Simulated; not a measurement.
**Molecular dynamics of WHCl₄F (part 1 of 5)**

System: WHCl₄F.
Method: RHF/def2-SVP.

It belongs to a series of runs on one base structure; here: dynamics from the start. Figures and captions count atoms from 1; the log counts them from 0 in places.

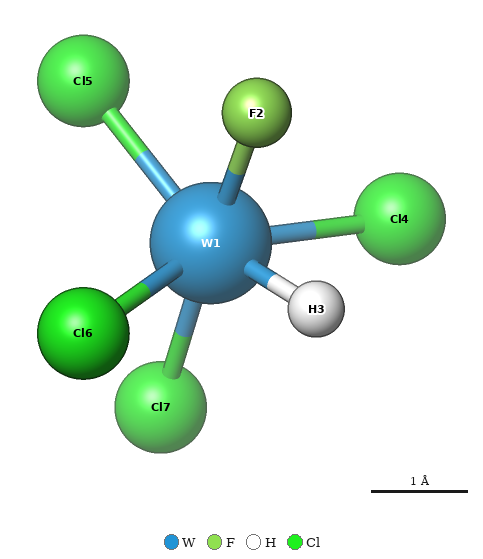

*The structure as given in the input (ball-and-stick view, seen at a tilt; atoms are numbered from 1 in the order of the input). Sticks mark near contacts.*

Bond lengths as drawn: Cl–W 2.28 to 2.33 Å, F–W 1.87 Å and H–W 1.66 Å.

The input:
```yaml
crystal:
  periodic: [false, false, false]
  atoms:
    - { symbol: W, position_ang: [-0.160855, 0.0, -0.12516] }
    - { symbol: F, position_ang: [-0.164087, 0.0, 1.745673] }
    - { symbol: H, position_ang: [1.443277, 0.0, 0.318403] }
    - { symbol: Cl, position_ang: [0.367564, 2.221854, -0.142977] }
    - { symbol: Cl, position_ang: [-2.465172, 0.0, 0.206856] }
    - { symbol: Cl, position_ang: [0.367564, -2.221854, -0.142977] }
    - { symbol: Cl, position_ang: [-0.058291, 0.0, -2.399818] }
basis:
  gaussian: { orbitals: def2-SVP }
hamiltonian:
  xc: hf
md:
  timestep: 0.5
  n_steps: 166
  ensemble: nve_milne
  temperature: 2000.0
  initial_velocities: maxwell_boltzmann
  seed: 771583
```

Run as:
```bash
dft run input.yaml --threads 4 --pin off --max-ram 5120MiB --backend cpu --events-out ev --progress --plain --runs-dir out
```

What the program printed:
```
Engine: dft, aarch64-unknown-linux-gnu
Functional definition: HF
  exchange = exact_x
  correlation = 0
1231 factors; integrals over basis functions are off by at most 1.8e-4 eV
mean field evaluation 1: about -54517.7630 eV, gradient 6.2e1 eV
mean field evaluation 2: about -54518.0333 eV, gradient 6.2e1 eV
mean field evaluation 4: about -54527.0343 eV, gradient 5.3e0 eV
mean field evaluation 8: about -54527.1662 eV, gradient 9.3e-1 eV
mean field -54527.17444323 eV, -2003.8367009425 hartree, gradient 3.9e-5 eV, S^2 0.000000; 0 other end points of the search recorded, 0 dependent functions left out
the calculation of the forces begins
reference -54527.17444323 eV, -2003.8367009425 hartree; 46, 46 occupied and 77, 77 virtual orbitals, 1231 factors
md step     0: t =     0.00 fs  T =  2000.0 K  F+E_penalty+E_count = -54527.17444323 eV  E_kin = 1.292600 eV  conserved = -54525.88184324 eV  (48 SCF iters)
these checks for a lower state are left out or cut short: starts, cluster_reference, orbital_swaps, neighbouring_geometries, increment
1231 factors; integrals over basis functions are off by at most 1.9e-4 eV
mean field evaluation 16: about -54526.7568 eV, gradient 1.0e1 eV
mean field -54527.17186937 eV, -2003.8366063550 hartree, gradient 2.0e-5 eV, S^2 0.000000; 0 other end points of the search recorded, 0 dependent functions left out
the calculation of the forces begins
reference -54527.17186937 eV, -2003.8366063550 hartree; 46, 46 occupied and 77, 77 virtual orbitals, 1231 factors
md step     1: t =     0.50 fs  T =  1996.0 K  F+E_penalty+E_count = -54527.17186937 eV  E_kin = 1.290037 eV  conserved = -54525.88183189 eV  (49 SCF iters)
[... from here on the SCF iterations and repeated set-up lines of each step are left out, up to the last step ...]
md step     2: t =     1.00 fs  T =  1983.9 K  F+E_penalty+E_count = -54527.16406208 eV  E_kin = 1.282221 eV  conserved = -54525.88184072 eV  (49 SCF iters)
md step     3: t =     1.50 fs  T =  1964.8 K  F+E_penalty+E_count = -54527.15167201 eV  E_kin = 1.269823 eV  conserved = -54525.88184913 eV  (49 SCF iters)
md step     4: t =     2.00 fs  T =  1940.0 K  F+E_penalty+E_count = -54527.13569467 eV  E_kin = 1.253852 eV  conserved = -54525.88184289 eV  (49 SCF iters)
md step     5: t =     2.50 fs  T =  1911.6 K  F+E_penalty+E_count = -54527.11728528 eV  E_kin = 1.235443 eV  conserved = -54525.88184218 eV  (49 SCF iters)
md step     6: t =     3.00 fs  T =  1881.0 K  F+E_penalty+E_count = -54527.09752541 eV  E_kin = 1.215678 eV  conserved = -54525.88184716 eV  (49 SCF iters)
md step     7: t =     3.50 fs  T =  1849.5 K  F+E_penalty+E_count = -54527.07719950 eV  E_kin = 1.195355 eV  conserved = -54525.88184476 eV  (49 SCF iters)
md step     8: t =     4.00 fs  T =  1817.8 K  F+E_penalty+E_count = -54527.05667354 eV  E_kin = 1.174829 eV  conserved = -54525.88184450 eV  (49 SCF iters)
md step     9: t =     4.50 fs  T =  1785.6 K  F+E_penalty+E_count = -54527.03588249 eV  E_kin = 1.154039 eV  conserved = -54525.88184318 eV  (49 SCF iters)
md step    10: t =     5.00 fs  T =  1752.4 K  F+E_penalty+E_count = -54527.01443613 eV  E_kin = 1.132591 eV  conserved = -54525.88184544 eV  (49 SCF iters)
md step    11: t =     5.50 fs  T =  1717.4 K  F+E_penalty+E_count = -54526.99182162 eV  E_kin = 1.109976 eV  conserved = -54525.88184560 eV  (49 SCF iters)
md step    12: t =     6.00 fs  T =  1680.0 K  F+E_penalty+E_count = -54526.96760791 eV  E_kin = 1.085768 eV  conserved = -54525.88183972 eV  (49 SCF iters)
md step    13: t =     6.50 fs  T =  1639.7 K  F+E_penalty+E_count = -54526.94160659 eV  E_kin = 1.059761 eV  conserved = -54525.88184558 eV  (49 SCF iters)
md step    14: t =     7.00 fs  T =  1597.0 K  F+E_penalty+E_count = -54526.91396108 eV  E_kin = 1.032115 eV  conserved = -54525.88184627 eV  (50 SCF iters)
md step    15: t =     7.50 fs  T =  1552.4 K  F+E_penalty+E_count = -54526.88514243 eV  E_kin = 1.003303 eV  conserved = -54525.88183929 eV  (49 SCF iters)
md step    16: t =     8.00 fs  T =  1507.1 K  F+E_penalty+E_count = -54526.85587932 eV  E_kin = 0.974034 eV  conserved = -54525.88184581 eV  (50 SCF iters)
md step    17: t =     8.50 fs  T =  1462.5 K  F+E_penalty+E_count = -54526.82704532 eV  E_kin = 0.945199 eV  conserved = -54525.88184645 eV  (51 SCF iters)
md step    18: t =     9.00 fs  T =  1419.9 K  F+E_penalty+E_count = -54526.79953496 eV  E_kin = 0.917694 eV  conserved = -54525.88184119 eV  (50 SCF iters)
md step    19: t =     9.50 fs  T =  1380.6 K  F+E_penalty+E_count = -54526.77415280 eV  E_kin = 0.892307 eV  conserved = -54525.88184534 eV  (49 SCF iters)
md step    20: t =    10.00 fs  T =  1345.6 K  F+E_penalty+E_count = -54526.75151520 eV  E_kin = 0.869670 eV  conserved = -54525.88184554 eV  (50 SCF iters)
md step    21: t =    10.50 fs  T =  1315.4 K  F+E_penalty+E_count = -54526.73198787 eV  E_kin = 0.850144 eV  conserved = -54525.88184377 eV  (50 SCF iters)
md step    22: t =    11.00 fs  T =  1290.1 K  F+E_penalty+E_count = -54526.71565673 eV  E_kin = 0.833813 eV  conserved = -54525.88184410 eV  (50 SCF iters)
md step    23: t =    11.50 fs  T =  1269.5 K  F+E_penalty+E_count = -54526.70231394 eV  E_kin = 0.820470 eV  conserved = -54525.88184395 eV  (50 SCF iters)
md step    24: t =    12.00 fs  T =  1252.7 K  F+E_penalty+E_count = -54526.69148574 eV  E_kin = 0.809639 eV  conserved = -54525.88184640 eV  (50 SCF iters)
md step    25: t =    12.50 fs  T =  1238.8 K  F+E_penalty+E_count = -54526.68248823 eV  E_kin = 0.800645 eV  conserved = -54525.88184274 eV  (50 SCF iters)
md step    26: t =    13.00 fs  T =  1226.5 K  F+E_penalty+E_count = -54526.67449761 eV  E_kin = 0.792655 eV  conserved = -54525.88184249 eV  (49 SCF iters)
md step    27: t =    13.50 fs  T =  1214.3 K  F+E_penalty+E_count = -54526.66665565 eV  E_kin = 0.784807 eV  conserved = -54525.88184834 eV  (49 SCF iters)
md step    28: t =    14.00 fs  T =  1201.2 K  F+E_penalty+E_count = -54526.65818492 eV  E_kin = 0.776343 eV  conserved = -54525.88184185 eV  (49 SCF iters)
md step    29: t =    14.50 fs  T =  1186.2 K  F+E_penalty+E_count = -54526.64849699 eV  E_kin = 0.766655 eV  conserved = -54525.88184168 eV  (47 SCF iters)
md step    30: t =    15.00 fs  T =  1168.9 K  F+E_penalty+E_count = -54526.63728521 eV  E_kin = 0.755436 eV  conserved = -54525.88184873 eV  (47 SCF iters)
md step    31: t =    15.50 fs  T =  1149.2 K  F+E_penalty+E_count = -54526.62456715 eV  E_kin = 0.742725 eV  conserved = -54525.88184193 eV  (48 SCF iters)
md step    32: t =    16.00 fs  T =  1127.7 K  F+E_penalty+E_count = -54526.61066718 eV  E_kin = 0.728825 eV  conserved = -54525.88184211 eV  (48 SCF iters)
md step    33: t =    16.50 fs  T =  1105.2 K  F+E_penalty+E_count = -54526.59613203 eV  E_kin = 0.714284 eV  conserved = -54525.88184777 eV  (49 SCF iters)
md step    34: t =    17.00 fs  T =  1082.7 K  F+E_penalty+E_count = -54526.58159097 eV  E_kin = 0.699748 eV  conserved = -54525.88184334 eV  (47 SCF iters)
md step    35: t =    17.50 fs  T =  1061.1 K  F+E_penalty+E_count = -54526.56761226 eV  E_kin = 0.685768 eV  conserved = -54525.88184400 eV  (49 SCF iters)
md step    36: t =    18.00 fs  T =  1040.9 K  F+E_penalty+E_count = -54526.55457800 eV  E_kin = 0.672732 eV  conserved = -54525.88184602 eV  (49 SCF iters)
md step    37: t =    18.50 fs  T =  1022.4 K  F+E_penalty+E_count = -54526.54262924 eV  E_kin = 0.660784 eV  conserved = -54525.88184534 eV  (49 SCF iters)
md step    38: t =    19.00 fs  T =  1005.5 K  F+E_penalty+E_count = -54526.53170120 eV  E_kin = 0.649856 eV  conserved = -54525.88184512 eV  (50 SCF iters)
md step    39: t =    19.50 fs  T =   989.9 K  F+E_penalty+E_count = -54526.52161589 eV  E_kin = 0.639773 eV  conserved = -54525.88184321 eV  (77 SCF iters)
md step    40: t =    20.00 fs  T =   975.3 K  F+E_penalty+E_count = -54526.51220909 eV  E_kin = 0.630363 eV  conserved = -54525.88184600 eV  (49 SCF iters)
md step    41: t =    20.50 fs  T =   961.8 K  F+E_penalty+E_count = -54526.50345406 eV  E_kin = 0.621609 eV  conserved = -54525.88184550 eV  (50 SCF iters)
md step    42: t =    21.00 fs  T =   949.5 K  F+E_penalty+E_count = -54526.49553032 eV  E_kin = 0.613689 eV  conserved = -54525.88184170 eV  (50 SCF iters)
md step    43: t =    21.50 fs  T =   939.2 K  F+E_penalty+E_count = -54526.48883708 eV  E_kin = 0.606991 eV  conserved = -54525.88184626 eV  (51 SCF iters)
md step    44: t =    22.00 fs  T =   931.6 K  F+E_penalty+E_count = -54526.48395059 eV  E_kin = 0.602105 eV  conserved = -54525.88184582 eV  (51 SCF iters)
md step    45: t =    22.50 fs  T =   927.9 K  F+E_penalty+E_count = -54526.48153909 eV  E_kin = 0.599697 eV  conserved = -54525.88184233 eV  (52 SCF iters)
md step    46: t =    23.00 fs  T =   929.0 K  F+E_penalty+E_count = -54526.48226338 eV  E_kin = 0.600417 eV  conserved = -54525.88184596 eV  (50 SCF iters)
md step    47: t =    23.50 fs  T =   935.8 K  F+E_penalty+E_count = -54526.48667356 eV  E_kin = 0.604828 eV  conserved = -54525.88184567 eV  (51 SCF iters)
md step    48: t =    24.00 fs  T =   948.9 K  F+E_penalty+E_count = -54526.49512536 eV  E_kin = 0.613281 eV  conserved = -54525.88184393 eV  (50 SCF iters)
md step    49: t =    24.50 fs  T =   968.4 K  F+E_penalty+E_count = -54526.50772327 eV  E_kin = 0.625878 eV  conserved = -54525.88184497 eV  (52 SCF iters)
md step    50: t =    25.00 fs  T =   994.0 K  F+E_penalty+E_count = -54526.52428426 eV  E_kin = 0.642439 eV  conserved = -54525.88184504 eV  (50 SCF iters)
md step    51: t =    25.50 fs  T =  1025.1 K  F+E_penalty+E_count = -54526.54434166 eV  E_kin = 0.662496 eV  conserved = -54525.88184568 eV  (50 SCF iters)
md step    52: t =    26.00 fs  T =  1060.4 K  F+E_penalty+E_count = -54526.56717836 eV  E_kin = 0.685335 eV  conserved = -54525.88184363 eV  (50 SCF iters)
md step    53: t =    26.50 fs  T =  1098.6 K  F+E_penalty+E_count = -54526.59188274 eV  E_kin = 0.710039 eV  conserved = -54525.88184370 eV  (48 SCF iters)
md step    54: t =    27.00 fs  T =  1138.2 K  F+E_penalty+E_count = -54526.61744181 eV  E_kin = 0.735596 eV  conserved = -54525.88184620 eV  (50 SCF iters)
md step    55: t =    27.50 fs  T =  1177.5 K  F+E_penalty+E_count = -54526.64284361 eV  E_kin = 0.761002 eV  conserved = -54525.88184201 eV  (49 SCF iters)
md step    56: t =    28.00 fs  T =  1215.1 K  F+E_penalty+E_count = -54526.66718792 eV  E_kin = 0.785345 eV  conserved = -54525.88184303 eV  (50 SCF iters)
md step    57: t =    28.50 fs  T =  1250.1 K  F+E_penalty+E_count = -54526.68978392 eV  E_kin = 0.807938 eV  conserved = -54525.88184562 eV  (49 SCF iters)
md step    58: t =    29.00 fs  T =  1281.7 K  F+E_penalty+E_count = -54526.71021192 eV  E_kin = 0.828370 eV  conserved = -54525.88184177 eV  (49 SCF iters)
md step    59: t =    29.50 fs  T =  1309.7 K  F+E_penalty+E_count = -54526.72833200 eV  E_kin = 0.846489 eV  conserved = -54525.88184295 eV  (49 SCF iters)
md step    60: t =    30.00 fs  T =  1334.3 K  F+E_penalty+E_count = -54526.74423242 eV  E_kin = 0.862388 eV  conserved = -54525.88184440 eV  (49 SCF iters)
md step    61: t =    30.50 fs  T =  1355.8 K  F+E_penalty+E_count = -54526.75812095 eV  E_kin = 0.876278 eV  conserved = -54525.88184323 eV  (49 SCF iters)
md step    62: t =    31.00 fs  T =  1374.5 K  F+E_penalty+E_count = -54526.77020120 eV  E_kin = 0.888357 eV  conserved = -54525.88184385 eV  (49 SCF iters)
md step    63: t =    31.50 fs  T =  1390.5 K  F+E_penalty+E_count = -54526.78055267 eV  E_kin = 0.898710 eV  conserved = -54525.88184245 eV  (51 SCF iters)
md step    64: t =    32.00 fs  T =  1403.7 K  F+E_penalty+E_count = -54526.78906326 eV  E_kin = 0.907218 eV  conserved = -54525.88184522 eV  (51 SCF iters)
md step    65: t =    32.50 fs  T =  1413.6 K  F+E_penalty+E_count = -54526.79544624 eV  E_kin = 0.913602 eV  conserved = -54525.88184458 eV  (51 SCF iters)
md step    66: t =    33.00 fs  T =  1419.6 K  F+E_penalty+E_count = -54526.79931177 eV  E_kin = 0.917472 eV  conserved = -54525.88184004 eV  (50 SCF iters)
md step    67: t =    33.50 fs  T =  1421.1 K  F+E_penalty+E_count = -54526.80028699 eV  E_kin = 0.918441 eV  conserved = -54525.88184612 eV  (49 SCF iters)
md step    68: t =    34.00 fs  T =  1417.8 K  F+E_penalty+E_count = -54526.79814440 eV  E_kin = 0.916300 eV  conserved = -54525.88184453 eV  (50 SCF iters)
md step    69: t =    34.50 fs  T =  1409.6 K  F+E_penalty+E_count = -54526.79288988 eV  E_kin = 0.911051 eV  conserved = -54525.88183912 eV  (50 SCF iters)
md step    70: t =    35.00 fs  T =  1397.1 K  F+E_penalty+E_count = -54526.78480256 eV  E_kin = 0.902956 eV  conserved = -54525.88184635 eV  (71 SCF iters)
md step    71: t =    35.50 fs  T =  1381.1 K  F+E_penalty+E_count = -54526.77441787 eV  E_kin = 0.892573 eV  conserved = -54525.88184474 eV  (49 SCF iters)
md step    72: t =    36.00 fs  T =  1362.6 K  F+E_penalty+E_count = -54526.76246257 eV  E_kin = 0.880622 eV  conserved = -54525.88184018 eV  (50 SCF iters)
md step    73: t =    36.50 fs  T =  1342.9 K  F+E_penalty+E_count = -54526.74976789 eV  E_kin = 0.867922 eV  conserved = -54525.88184556 eV  (50 SCF iters)
md step    74: t =    37.00 fs  T =  1323.4 K  F+E_penalty+E_count = -54526.73716496 eV  E_kin = 0.855320 eV  conserved = -54525.88184454 eV  (50 SCF iters)
md step    75: t =    37.50 fs  T =  1305.2 K  F+E_penalty+E_count = -54526.72539681 eV  E_kin = 0.843554 eV  conserved = -54525.88184254 eV  (50 SCF iters)
md step    76: t =    38.00 fs  T =  1289.2 K  F+E_penalty+E_count = -54526.71504781 eV  E_kin = 0.833204 eV  conserved = -54525.88184385 eV  (50 SCF iters)
md step    77: t =    38.50 fs  T =  1275.9 K  F+E_penalty+E_count = -54526.70648427 eV  E_kin = 0.824640 eV  conserved = -54525.88184395 eV  (50 SCF iters)
md step    78: t =    39.00 fs  T =  1265.7 K  F+E_penalty+E_count = -54526.69983553 eV  E_kin = 0.817990 eV  conserved = -54525.88184530 eV  (50 SCF iters)
md step    79: t =    39.50 fs  T =  1258.2 K  F+E_penalty+E_count = -54526.69499692 eV  E_kin = 0.813155 eV  conserved = -54525.88184203 eV  (50 SCF iters)
md step    80: t =    40.00 fs  T =  1253.0 K  F+E_penalty+E_count = -54526.69164910 eV  E_kin = 0.809806 eV  conserved = -54525.88184347 eV  (49 SCF iters)
md step    81: t =    40.50 fs  T =  1249.4 K  F+E_penalty+E_count = -54526.68931926 eV  E_kin = 0.807472 eV  conserved = -54525.88184763 eV  (49 SCF iters)
md step    82: t =    41.00 fs  T =  1246.5 K  F+E_penalty+E_count = -54526.68745817 eV  E_kin = 0.805618 eV  conserved = -54525.88184030 eV  (49 SCF iters)
md step    83: t =    41.50 fs  T =  1243.5 K  F+E_penalty+E_count = -54526.68553288 eV  E_kin = 0.803690 eV  conserved = -54525.88184281 eV  (50 SCF iters)
md step    84: t =    42.00 fs  T =  1239.8 K  F+E_penalty+E_count = -54526.68313415 eV  E_kin = 0.801286 eV  conserved = -54525.88184852 eV  (50 SCF iters)
md step    85: t =    42.50 fs  T =  1235.1 K  F+E_penalty+E_count = -54526.68006931 eV  E_kin = 0.798229 eV  conserved = -54525.88184038 eV  (49 SCF iters)
md step    86: t =    43.00 fs  T =  1229.4 K  F+E_penalty+E_count = -54526.67642328 eV  E_kin = 0.794580 eV  conserved = -54525.88184307 eV  (49 SCF iters)
md step    87: t =    43.50 fs  T =  1223.4 K  F+E_penalty+E_count = -54526.67256256 eV  E_kin = 0.790714 eV  conserved = -54525.88184828 eV  (50 SCF iters)
md step    88: t =    44.00 fs  T =  1218.0 K  F+E_penalty+E_count = -54526.66906109 eV  E_kin = 0.787219 eV  conserved = -54525.88184236 eV  (50 SCF iters)
md step    89: t =    44.50 fs  T =  1214.2 K  F+E_penalty+E_count = -54526.66656490 eV  E_kin = 0.784721 eV  conserved = -54525.88184406 eV  (49 SCF iters)
md step    90: t =    45.00 fs  T =  1212.7 K  F+E_penalty+E_count = -54526.66560039 eV  E_kin = 0.783754 eV  conserved = -54525.88184673 eV  (49 SCF iters)
md step    91: t =    45.50 fs  T =  1213.9 K  F+E_penalty+E_count = -54526.66638992 eV  E_kin = 0.784544 eV  conserved = -54525.88184569 eV  (48 SCF iters)
md step    92: t =    46.00 fs  T =  1217.5 K  F+E_penalty+E_count = -54526.66874075 eV  E_kin = 0.786896 eV  conserved = -54525.88184498 eV  (50 SCF iters)
md step    93: t =    46.50 fs  T =  1222.6 K  F+E_penalty+E_count = -54526.67202352 eV  E_kin = 0.790179 eV  conserved = -54525.88184403 eV  (50 SCF iters)
md step    94: t =    47.00 fs  T =  1227.6 K  F+E_penalty+E_count = -54526.67527466 eV  E_kin = 0.793427 eV  conserved = -54525.88184786 eV  (50 SCF iters)
md step    95: t =    47.50 fs  T =  1230.9 K  F+E_penalty+E_count = -54526.67739554 eV  E_kin = 0.795551 eV  conserved = -54525.88184467 eV  (50 SCF iters)
md step    96: t =    48.00 fs  T =  1230.9 K  F+E_penalty+E_count = -54526.67737087 eV  E_kin = 0.795529 eV  conserved = -54525.88184141 eV  (50 SCF iters)
md step    97: t =    48.50 fs  T =  1226.4 K  F+E_penalty+E_count = -54526.67446945 eV  E_kin = 0.792621 eV  conserved = -54525.88184829 eV  (51 SCF iters)
md step    98: t =    49.00 fs  T =  1217.0 K  F+E_penalty+E_count = -54526.66837313 eV  E_kin = 0.786529 eV  conserved = -54525.88184443 eV  (49 SCF iters)
md step    99: t =    49.50 fs  T =  1202.8 K  F+E_penalty+E_count = -54526.65921027 eV  E_kin = 0.777369 eV  conserved = -54525.88184123 eV  (77 SCF iters)
md step   100: t =    50.00 fs  T =  1184.7 K  F+E_penalty+E_count = -54526.64754011 eV  E_kin = 0.765665 eV  conserved = -54525.88187527 eV  (51 SCF iters)
md step   101: t =    50.50 fs  T =  1163.9 K  F+E_penalty+E_count = -54526.63413283 eV  E_kin = 0.752261 eV  conserved = -54525.88187222 eV  (51 SCF iters)
md step   102: t =    51.00 fs  T =  1142.1 K  F+E_penalty+E_count = -54526.62000131 eV  E_kin = 0.738130 eV  conserved = -54525.88187082 eV  (51 SCF iters)
md step   103: t =    51.50 fs  T =  1120.7 K  F+E_penalty+E_count = -54526.60615359 eV  E_kin = 0.724280 eV  conserved = -54525.88187338 eV  (51 SCF iters)
md step   104: t =    52.00 fs  T =  1101.1 K  F+E_penalty+E_count = -54526.59351763 eV  E_kin = 0.711613 eV  conserved = -54525.88190446 eV  (52 SCF iters)
md step   105: t =    52.50 fs  T =  1084.4 K  F+E_penalty+E_count = -54526.58272172 eV  E_kin = 0.700817 eV  conserved = -54525.88190500 eV  (51 SCF iters)
md step   106: t =    53.00 fs  T =  1071.2 K  F+E_penalty+E_count = -54526.57421402 eV  E_kin = 0.692312 eV  conserved = -54525.88190241 eV  (50 SCF iters)
md step   107: t =    53.50 fs  T =  1061.7 K  F+E_penalty+E_count = -54526.56809480 eV  E_kin = 0.686190 eV  conserved = -54525.88190444 eV  (51 SCF iters)
md step   108: t =    54.00 fs  T =  1055.6 K  F+E_penalty+E_count = -54526.56415733 eV  E_kin = 0.682250 eV  conserved = -54525.88190766 eV  (50 SCF iters)
```

Cost: the run behind this (7 atoms in its input) took 3.1 min on 4 threads of Arm Neoverse V2, with a peak memory of 0.38 GiB. The host was shared with other jobs. The program was a development build.
